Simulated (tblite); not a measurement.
C3H5F3OSSi: geometry relaxation (part 1 of 2)

- system: C3H5F3OSSi
- method: GFN2-xTB geometry optimisation, gas phase (tblite 0.8.0)

It belongs to a series of runs on one base structure; here: H on C replaced by SCF3.

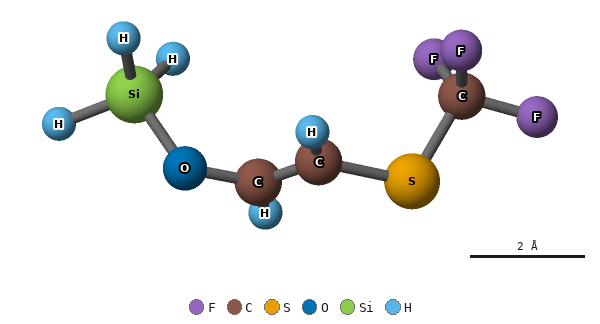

Fig. 1: The structure as given in the input (ball-and-stick view, seen at a tilt).

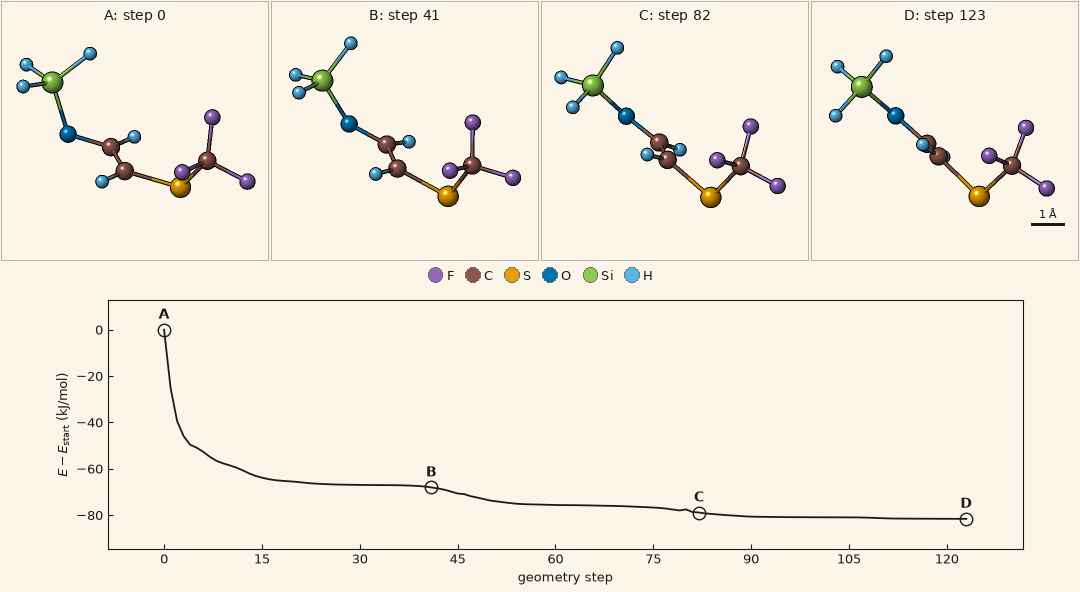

Fig. 2: Frames of the relaxation (ball-and-stick view, seen at a tilt) above the curves, on which the letters mark them (steps are counted from 0).

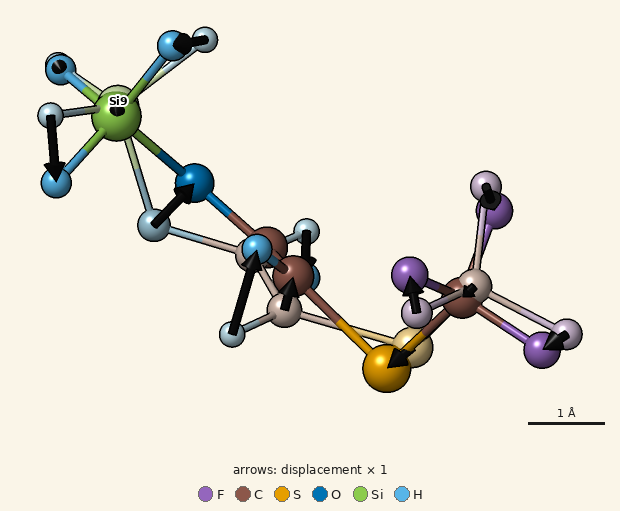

Fig. 3: Start (faint) and end (solid) with the displacements as black arrows, at true length (ball-and-stick view, seen at a tilt). The two geometries are laid on each other by the best rigid fit. After 123 geometry steps the energy has fallen by 81.6 kJ/mol. Largest force component: 2.2 eV/Å at the start, 0.007 eV/Å at the end. The largest move after the best rigid fit is that of H10, 1.19 Å. Largest moves by element: H 1.19 Å, O 0.84 Å, F 0.57 Å, C 0.47 Å, S 0.46 Å, Si 0.21 Å. Among the contacts that change: C2–F3 1.410 → 1.336 Å, O8–Si9 1.713 → 1.643 Å, C2–F4 1.395 → 1.326 Å, C7–O8 1.383 → 1.324 Å. Among the angles that change: C2–S5–C6 112.0° → 96.7°, C7–O8–Si9 120.4° → 133.5°, O8–Si9–H12 107.6° → 98.2°. (Atoms are counted from 1 in the order of the input.)

These pictures come from the run below.

**The input**
```
{"job": {"kind": "relax", "xc": "GFN2-xTB", "basis": "xTB"}, "charge": 0, "multiplicity": 1}
F      2.328200     1.382700    -0.965000
C      2.893300     0.641700     0.001000
F      2.874600     1.299900     1.248300
F      4.235700     0.387700    -0.278900
S      2.127000    -0.963400     0.318900
C      0.479800    -0.797700     0.983500
C     -0.583400    -1.146400     0.286800
O     -1.873800    -1.038600     0.771900
Si    -2.869400     0.273600     0.301100
H      0.370400    -0.400200     1.990200
H     -0.455600    -1.553900    -0.728600
H     -4.175700    -0.280700    -0.103300
H     -3.084100     1.112500     1.510200
H     -2.267800     1.082400    -0.798000
```

The first line tells a small driver script what to run in tblite; the rest is the geometry in Å.

Launched with:
```bash
OMP_NUM_THREADS=1 python <driver script> task.json out
```

**Log**
```
step      E/eV     max force
  0    -876.43165    2.313
  1    -876.69226    1.231
  2    -876.83994    1.866
  3    -876.90754    0.755
  4    -876.94571    0.341
  5    -876.95898    0.373
  6    -876.97724    0.383
  7    -876.99936    0.381
  8    -877.01714    0.315
  9    -877.02853    0.235
 10    -877.03747    0.248
 11    -877.04700    0.321
 12    -877.05942    0.427
 13    -877.07329    0.376
 14    -877.08476    0.257
 15    -877.09287    0.225
 16    -877.09936    0.205
 17    -877.10399    0.217
 18    -877.10684    0.146
 19    -877.10886    0.117
 20    -877.11103    0.143
 21    -877.11386    0.195
 22    -877.11692    0.191
 23    -877.11921    0.124
 24    -877.12073    0.122
 25    -877.12203    0.089
 26    -877.12309    0.108
 27    -877.12387    0.079
 28    -877.12445    0.058
 29    -877.12492    0.045
 30    -877.12535    0.064
 31    -877.12570    0.050
 32    -877.12593    0.037
 33    -877.12607    0.038
 34    -877.12623    0.037
 35    -877.12648    0.053
 36    -877.12691    0.060
 37    -877.12762    0.087
 38    -877.12865    0.108
 39    -877.13015    0.113
 40    -877.13250    0.140
 41    -877.13668    0.203
 42    -877.14107    0.419
 43    -877.14693    0.376
 44    -877.15517    0.259
 45    -877.16365    0.297
 46    -877.16629    0.474
 47    -877.17572    0.191
 48    -877.18176    0.189
 49    -877.18850    0.176
 50    -877.19528    0.156
 51    -877.19901    0.160
 52    -877.20277    0.167
 53    -877.20625    0.151
 54    -877.20925    0.122
 55    -877.21110    0.105
 56    -877.21213    0.080
 57    -877.21280    0.060
 58    -877.21351    0.076
 59    -877.21430    0.081
 60    -877.21503    0.054
 61    -877.21549    0.047
 62    -877.21575    0.037
 63    -877.21598    0.038
 64    -877.21631    0.049
 65    -877.21684    0.059
 66    -877.21752    0.060
 67    -877.21817    0.058
 68    -877.21873    0.062
 69    -877.21929    0.067
 70    -877.22006    0.075
 71    -877.22115    0.082
 72    -877.22242    0.082
 73    -877.22367    0.082
 74    -877.22493    0.095
 75    -877.22641    0.097
 76    -877.22836    0.146
 77    -877.23126    0.190
 78    -877.23522    0.202
 79    -877.23954    0.205
 80    -877.23484    0.563
 81    -877.24632    0.135
 82    -877.24871    0.118
 83    -877.25305    0.196
 84    -877.25512    0.127
 85    -877.25770    0.094
 86    -877.25998    0.101
 87    -877.26177    0.120
 88    -877.26371    0.116
 89    -877.26583    0.111
 90    -877.26707    0.098
 91    -877.26773    0.065
 92    -877.26805    0.062
 93    -877.26849    0.050
 94    -877.26886    0.042
 95    -877.26923    0.031
 96    -877.26944    0.032
 97    -877.26957    0.027
 98    -877.26970    0.026
 99    -877.26986    0.029
100    -877.26998    0.025
101    -877.27008    0.024
102    -877.27017    0.025
103    -877.27026    0.026
104    -877.27035    0.034
105    -877.27045    0.033
106    -877.27063    0.044
107    -877.27109    0.057
108    -877.27180    0.064
109    -877.27290    0.077
110    -877.27406    0.076
111    -877.27507    0.050
112    -877.27552    0.043
113    -877.27576    0.059
114    -877.27600    0.050
115    -877.27616    0.041
116    -877.27634    0.035
117    -877.27647    0.030
118    -877.27661    0.031
119    -877.27673    0.024
120    -877.27683    0.021
121    -877.27689    0.019
122    -877.27692    0.014
123    -877.27694    0.008
```

**Trajectory as extended XYZ (Å, eV, eV/Å), 34 of the 124 frames kept, from step=0 to step=123**
```
14
Properties=species:S:1:pos:R:3:forces:R:3 step=0 energy=-876.43165
F     2.3282    1.3827   -0.9650    0.7770  -0.3340   1.0730
C     2.8933    0.6417    0.0010    0.9730   0.3490   1.4290
F     2.8746    1.2999    1.2483    0.1180  -0.0110  -2.0940
F     4.2357    0.3877   -0.2789   -2.1860   0.7400   0.1600
S     2.1270   -0.9634    0.3189   -0.1970  -1.4510  -0.3320
C     0.4798   -0.7977    0.9835    0.3070   0.9270   0.5640
C    -0.5834   -1.1464    0.2868   -1.3010  -0.2120  -0.3490
O    -1.8738   -1.0386    0.7719    0.8510   1.0490  -1.2440
Si   -2.8694    0.2736    0.3011    0.0720  -0.3340   0.4440
H     0.3704   -0.4002    1.9902    0.2730  -0.0490  -0.2270
H    -0.4556   -1.5539   -0.7286   -0.3200   0.1570   0.4570
H    -4.1757   -0.2807   -0.1033    0.4460  -0.0990   0.0400
H    -3.0841    1.1125    1.5102    0.2690  -0.3100  -0.3410
H    -2.2678    1.0824   -0.7980   -0.0830  -0.4230   0.4190
14
Properties=species:S:1:pos:R:3:forces:R:3 step=4 energy=-876.94571
F     2.3608    1.3681   -0.9045   -0.2870  -0.1330   0.0700
C     2.8919    0.6145    0.0589    0.0490  -0.0410   0.1440
F     2.8788    1.3390    1.1776   -0.1080   0.0240   0.0030
F     4.1647    0.4216   -0.2801   -0.1030  -0.1320   0.0890
S     2.1016   -1.0497    0.3014   -0.0290  -0.1030  -0.0220
C     0.4799   -0.7583    0.9770   -0.0200   0.0370  -0.1490
C    -0.5923   -1.1345    0.2818    0.1470   0.3080   0.0030
O    -1.8521   -0.9705    0.7027    0.1060   0.0600  -0.1050
Si   -2.8698    0.2656    0.3162   -0.1550   0.1880  -0.0510
H     0.3941   -0.3925    1.9866    0.2050   0.1640  -0.0240
H    -0.4770   -1.5509   -0.7106   -0.0230  -0.0830  -0.1070
H    -4.1442   -0.2966   -0.1006    0.0650  -0.2490  -0.0130
H    -3.0622    1.0934    1.4969    0.1290  -0.0060   0.1440
H    -2.2748    1.0504   -0.7655    0.0240  -0.0330   0.0180
14
Properties=species:S:1:pos:R:3:forces:R:3 step=7 energy=-876.99936
F     2.3204    1.3389   -0.8765   -0.2050  -0.2460  -0.0160
C     2.8764    0.5905    0.0832    0.0330   0.1850   0.0000
F     2.8617    1.3607    1.1787   -0.0670  -0.3750  -0.0060
F     4.1476    0.4063   -0.2689   -0.1510  -0.0590   0.1360
S     2.0917   -1.0853    0.2945    0.2210   0.2210   0.0620
C     0.4919   -0.7355    0.9630    0.0290   0.0160   0.0240
C    -0.5792   -1.0904    0.2612   -0.1490  -0.0690  -0.1560
O    -1.8398   -0.9348    0.6689   -0.0110   0.0910   0.0560
Si   -2.8894    0.2873    0.3153    0.0800  -0.1080   0.1060
H     0.4360   -0.3625    1.9757    0.0920   0.1380  -0.1660
H    -0.4846   -1.5594   -0.7171    0.1300   0.1090   0.0370
H    -4.1263   -0.3448   -0.1019   -0.0380  -0.1590   0.0100
H    -3.0350    1.0881    1.5192    0.0140   0.0400   0.1120
H    -2.2721    1.0403   -0.7575    0.0220   0.2180  -0.1990
14
Properties=species:S:1:pos:R:3:forces:R:3 step=11 energy=-877.04700
F     2.2519    1.2814   -0.8634    0.0360   0.0400  -0.0030
C     2.8544    0.5766    0.0965   -0.0390  -0.1760   0.0200
F     2.8332    1.3239    1.1976   -0.0910   0.0010   0.0680
F     4.1247    0.3918   -0.2442    0.0270   0.1890  -0.0970
S     2.1139   -1.0854    0.3054   -0.0790  -0.3030   0.0700
C     0.5028   -0.7193    0.9412    0.0540   0.0230  -0.0710
C    -0.5739   -1.0637    0.2394    0.1490  -0.0480   0.1330
O    -1.8272   -0.8995    0.6562    0.0820  -0.0490   0.0280
Si   -2.8950    0.3007    0.3185    0.0130   0.0900  -0.0870
H     0.4811   -0.3088    1.9368   -0.0770   0.1240  -0.0450
H    -0.4660   -1.5469   -0.7258    0.0360   0.0410  -0.0790
H    -4.1087   -0.4053   -0.0955    0.1290   0.0730   0.0950
H    -3.0125    1.0870    1.5494   -0.0420  -0.0530  -0.1270
H    -2.2792    1.0669   -0.7741   -0.1990   0.0470   0.0950
14
Properties=species:S:1:pos:R:3:forces:R:3 step=15 energy=-877.09287
F     2.1849    1.2106   -0.8389   -0.0560  -0.0490   0.1040
C     2.8206    0.5212    0.1155    0.1500   0.0580  -0.0210
F     2.7701    1.2603    1.2278   -0.1290  -0.0800  -0.0570
F     4.0957    0.4349   -0.2405    0.0840   0.0150  -0.0490
S     2.1337   -1.1608    0.3379    0.0660   0.0320  -0.0450
C     0.5344   -0.6916    0.9111    0.0500  -0.0670   0.1510
C    -0.5444   -1.0579    0.2320    0.0540   0.1480  -0.1600
O    -1.7895   -0.8581    0.6451    0.0640  -0.0190  -0.0510
Si   -2.8822    0.3184    0.3109    0.0510  -0.0990   0.0590
H     0.5101   -0.2073    1.8713   -0.0590   0.0310   0.0870
H    -0.4303   -1.5147   -0.7461   -0.0580  -0.1720   0.0170
H    -4.0555   -0.4553   -0.0598   -0.0880   0.0320   0.0000
H    -3.0022    1.0743    1.5492   -0.0650   0.0770   0.0220
H    -2.3461    1.1254   -0.7777   -0.0640   0.0940  -0.0570
14
Properties=species:S:1:pos:R:3:forces:R:3 step=19 energy=-877.10886
F     2.1632    1.1891   -0.8237   -0.0030  -0.0050  -0.0530
C     2.8284    0.5093    0.1151   -0.0370  -0.0140   0.0040
F     2.7397    1.2330    1.2323    0.0690   0.0080   0.0330
F     4.1033    0.4544   -0.2476   -0.0320   0.0520   0.0300
S     2.1488   -1.1749    0.3422    0.0300  -0.0030   0.0210
C     0.5486   -0.6967    0.9200    0.0260  -0.0050  -0.0550
C    -0.5233   -1.0406    0.2155    0.0320  -0.0520   0.0450
O    -1.7691   -0.8507    0.6340    0.0130   0.0850  -0.0800
Si   -2.8737    0.3147    0.3137   -0.0750   0.0680  -0.0160
H     0.5055   -0.1815    1.8670    0.0150  -0.0790  -0.0150
H    -0.4263   -1.5330   -0.7478    0.0550  -0.0720   0.0380
H    -4.0546   -0.4574   -0.0487   -0.0130   0.0280   0.0150
H    -3.0120    1.0817    1.5475   -0.0170   0.0120  -0.0120
H    -2.3790    1.1519   -0.7816   -0.0630  -0.0240   0.0460
14
Properties=species:S:1:pos:R:3:forces:R:3 step=22 energy=-877.11692
F     2.1439    1.1665   -0.8200   -0.0080   0.0360  -0.0150
C     2.8226    0.4979    0.1171    0.0780   0.1270   0.0400
F     2.7320    1.2132    1.2408   -0.0030   0.0810   0.0110
F     4.0991    0.4787   -0.2441   -0.0120  -0.0170  -0.0260
S     2.1696   -1.1832    0.3501   -0.0440  -0.1810   0.0440
C     0.5648   -0.6999    0.9152    0.0150  -0.0170  -0.0350
C    -0.5058   -1.0388    0.2075   -0.0120  -0.0480   0.0060
O    -1.7513   -0.8197    0.6044   -0.0240  -0.0090   0.0240
Si   -2.8815    0.3237    0.3158   -0.0600   0.0530  -0.0230
H     0.5106   -0.1783    1.8572    0.0560  -0.0310   0.0040
H    -0.4100   -1.5614   -0.7380    0.0720  -0.0620  -0.0390
H    -4.0576   -0.4583   -0.0376   -0.0180  -0.0020   0.0230
H    -3.0210    1.0904    1.5471   -0.0120   0.0120   0.0410
H    -2.4160    1.1686   -0.7777   -0.0270   0.0570  -0.0540
14
Properties=species:S:1:pos:R:3:forces:R:3 step=26 energy=-877.12309
F     2.1346    1.1581   -0.8160    0.0110  -0.0040   0.0490
C     2.8253    0.5019    0.1227   -0.0340  -0.0700   0.0050
F     2.7295    1.2168    1.2455    0.0040   0.0370  -0.0310
F     4.0983    0.4927   -0.2467   -0.0010  -0.0200   0.0020
S     2.1809   -1.2016    0.3611    0.0330   0.1030   0.0080
C     0.5738   -0.7098    0.9098   -0.0240  -0.0450   0.0220
C    -0.4982   -1.0465    0.2012   -0.0120  -0.0090  -0.0060
O    -1.7439   -0.7990    0.5839   -0.0130  -0.0200  -0.0250
Si   -2.8916    0.3362    0.3147    0.0450   0.0060  -0.0150
H     0.5235   -0.1871    1.8518    0.0290   0.0020  -0.0210
H    -0.3894   -1.5930   -0.7325   -0.0210   0.0060   0.0090
H    -4.0663   -0.4565   -0.0264    0.0150   0.0090   0.0300
H    -3.0304    1.0985    1.5528    0.0080  -0.0270  -0.0120
H    -2.4468    1.1889   -0.7841   -0.0390   0.0320  -0.0150
14
Properties=species:S:1:pos:R:3:forces:R:3 step=30 energy=-877.12535
F     2.1286    1.1528   -0.8079   -0.0230   0.0040  -0.0350
C     2.8234    0.4979    0.1275    0.0080   0.0630   0.0020
F     2.7281    1.2238    1.2440    0.0220   0.0070   0.0230
F     4.0956    0.4931   -0.2467   -0.0060  -0.0270   0.0110
S     2.1899   -1.1999    0.3686   -0.0150  -0.0470   0.0090
C     0.5754   -0.7204    0.9104    0.0130   0.0150   0.0030
C    -0.4960   -1.0512    0.1981    0.0150  -0.0030   0.0030
O    -1.7426   -0.7951    0.5709    0.0040  -0.0130  -0.0300
Si   -2.8888    0.3428    0.3107    0.0030  -0.0080  -0.0030
H     0.5342   -0.1866    1.8454   -0.0250   0.0080   0.0160
H    -0.3847   -1.6042   -0.7310   -0.0230  -0.0030  -0.0070
H    -4.0644   -0.4552   -0.0147    0.0140   0.0060   0.0130
H    -3.0312    1.0962    1.5533    0.0290  -0.0100  -0.0060
H    -2.4681    1.2056   -0.7906   -0.0180   0.0070   0.0030
14
Properties=species:S:1:pos:R:3:forces:R:3 step=34 energy=-877.12623
F     2.1243    1.1515   -0.8081    0.0170   0.0000   0.0160
C     2.8220    0.5019    0.1297   -0.0050  -0.0370   0.0000
F     2.7318    1.2292    1.2455    0.0010  -0.0020  -0.0150
F     4.0937    0.4891   -0.2453   -0.0040   0.0110  -0.0090
S     2.1913   -1.2021    0.3733   -0.0020   0.0320   0.0140
C     0.5766   -0.7225    0.9116   -0.0180   0.0100  -0.0040
C    -0.4930   -1.0536    0.1963   -0.0020  -0.0010  -0.0100
O    -1.7417   -0.7957    0.5596   -0.0020  -0.0040  -0.0040
Si   -2.8862    0.3443    0.3087   -0.0040   0.0040   0.0030
H     0.5337   -0.1858    1.8455   -0.0290  -0.0010   0.0000
H    -0.3861   -1.6095   -0.7313    0.0280  -0.0060  -0.0080
H    -4.0620   -0.4544   -0.0078   -0.0070  -0.0110   0.0020
H    -3.0249    1.0936    1.5531    0.0330   0.0070   0.0110
H    -2.4800    1.2135   -0.7928   -0.0040   0.0010   0.0010
14
Properties=species:S:1:pos:R:3:forces:R:3 step=37 energy=-877.12762
F     2.1254    1.1531   -0.8085    0.0060  -0.0060   0.0400
C     2.8208    0.5050    0.1316    0.0400  -0.0370   0.0100
F     2.7419    1.2381    1.2449   -0.0290  -0.0050  -0.0360
F     4.0918    0.4829   -0.2473   -0.0040   0.0110  -0.0160
S     2.1887   -1.1967    0.3872    0.0110   0.0340   0.0180
C     0.5700   -0.7197    0.9138   -0.0180  -0.0200  -0.0180
C    -0.4908   -1.0599    0.1890   -0.0130   0.0290   0.0200
O    -1.7424   -0.8033    0.5408   -0.0420  -0.0070  -0.0270
Si   -2.8823    0.3445    0.3081   -0.0490   0.0380  -0.0140
H     0.5146   -0.1874    1.8503   -0.0220   0.0030  -0.0360
H    -0.3789   -1.6199   -0.7358    0.0540   0.0080   0.0020
H    -4.0639   -0.4561    0.0028    0.0470   0.0320   0.0240
H    -2.9983    1.0932    1.5582    0.0260  -0.0160  -0.0280
H    -2.4972    1.2257   -0.7971   -0.0070  -0.0620   0.0600
14
Properties=species:S:1:pos:R:3:forces:R:3 step=41 energy=-877.13668
F     2.1000    1.1262   -0.7804   -0.0740  -0.0460  -0.0520
C     2.8157    0.4975    0.1575    0.0220   0.1530  -0.0180
F     2.7749    1.2790    1.2391   -0.0020   0.0050   0.0760
F     4.0714    0.4562   -0.2635    0.0800  -0.0320   0.0010
S     2.1854   -1.1795    0.4998   -0.0690  -0.0810   0.0520
C     0.5323   -0.7005    0.9138   -0.0510  -0.0520   0.0090
C    -0.4748   -1.0790    0.1322   -0.0600   0.0240  -0.0440
O    -1.7530   -0.8302    0.3727   -0.0170  -0.0150  -0.1840
Si   -2.8699    0.3650    0.3061    0.1300  -0.0780   0.1350
H     0.3969   -0.1600    1.8387    0.0580   0.0370  -0.0970
H    -0.2944   -1.6793   -0.7606    0.0390   0.1010   0.0830
H    -4.0409   -0.4736    0.1000   -0.0550   0.0740   0.0640
H    -2.8043    1.0806    1.5824   -0.0690   0.0030  -0.0630
H    -2.6401    1.2971   -0.7998    0.0700  -0.0920   0.0380
14
Properties=species:S:1:pos:R:3:forces:R:3 step=45 energy=-877.16365
F     2.0343    1.0586   -0.7397    0.1190  -0.0130   0.0590
C     2.8039    0.4962    0.1996   -0.1000  -0.1440   0.0270
F     2.8182    1.3339    1.2407    0.0170  -0.0220  -0.1010
F     4.0412    0.4081   -0.2761   -0.1490   0.0350   0.0660
S     2.1553   -1.1653    0.6745   -0.1860   0.1950   0.0120
C     0.4623   -0.6707    0.9063   -0.1710  -0.0510  -0.0970
C    -0.4639   -1.0799    0.0389    0.1120  -0.0590  -0.0500
O    -1.7687   -0.8558    0.0638    0.2040   0.2100   0.0510
Si   -2.8270    0.3739    0.3345    0.0790  -0.1820  -0.1290
H     0.2417   -0.0872    1.7840    0.0740   0.0820  -0.0070
H    -0.1620   -1.7241   -0.7816    0.0240  -0.0080  -0.0840
H    -3.9984   -0.4885    0.2656   -0.0730   0.1410   0.1520
H    -2.5168    1.0505    1.5956   -0.0890  -0.0450  -0.0470
H    -2.8207    1.3497   -0.7681    0.1400  -0.1400   0.1480
14
Properties=species:S:1:pos:R:3:forces:R:3 step=48 energy=-877.18176
F     2.0326    1.0496   -0.7373    0.0330   0.0360  -0.0020
C     2.7978    0.4897    0.2036   -0.0470  -0.0520   0.0400
F     2.8206    1.3340    1.2390   -0.0260   0.0030  -0.0480
F     4.0341    0.4059   -0.2731   -0.0930  -0.0540   0.0470
S     2.1370   -1.1592    0.6880   -0.0290   0.0720   0.0200
C     0.4473   -0.6623    0.9034   -0.0140   0.0330  -0.0010
C    -0.4605   -1.0755    0.0231    0.0290  -0.0510  -0.0460
O    -1.7622   -0.8515    0.0298    0.1180   0.0860   0.0520
Si   -2.8210    0.3596    0.3439    0.0370  -0.0280  -0.0630
H     0.2309   -0.0693    1.7762    0.0070   0.0560  -0.0340
H    -0.1444   -1.7199   -0.7895    0.0320  -0.0440  -0.1200
H    -4.0057   -0.4820    0.2870   -0.0620   0.0860   0.1570
H    -2.4995    1.0498    1.5971   -0.0900  -0.1030  -0.0510
H    -2.8076    1.3307   -0.7533    0.1050  -0.0400   0.0480
```

The GFN2-xTB geometry optimisation behind this (14 atoms in its input) took 0.74 s on one thread of Arm Neoverse V2, with a peak memory of 0.18 GiB. The host was shared, so the time is rough.
